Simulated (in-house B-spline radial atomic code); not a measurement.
Fl¹⁰⁴⁺ (Z = 114), configuration [He] 2s2 2p6. All runs are linear response, scalar-relativistic (spin-free X2C), without spin-orbit coupling, computed with an in-house B-spline radial code. Wanted, and plotted below: the lowest ¹P (full response) and ³P (Tamm-Dancoff) excitations, 2p→3s, by BHandHLYP, CAM-B3LYP, LDA (VWN5), OLYP, PBE and TDHF, with each method's ionisation threshold.

The ¹P energy runs from 21.68 keV (OLYP) to 21.79 keV (TDHF), the ³P energy from 21.65 keV (OLYP) to 21.77 keV (TDHF). The gap between the two (full singlet less Tamm-Dancoff triplet) is smallest for LDA (VWN5) (24.8 eV) and largest for BHandHLYP (34.5 eV). The thresholds spread from 43.23 keV to 43.54 keV. Spin-orbit splitting, absent here, is large and would split and mix these terms.

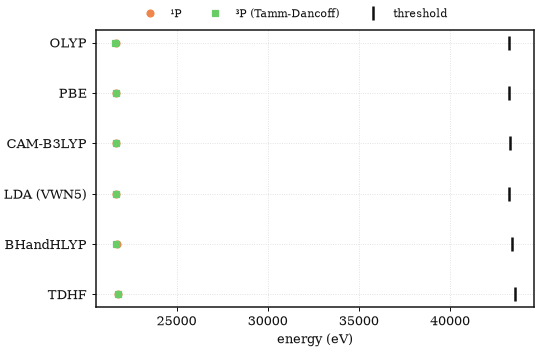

Cost: 6 timed runs behind this took 0.3 to 0.6 s of wall time each (median 0.35 s), on one thread of Arm Neoverse N1. The hosts were shared with other jobs, which can slow a run.
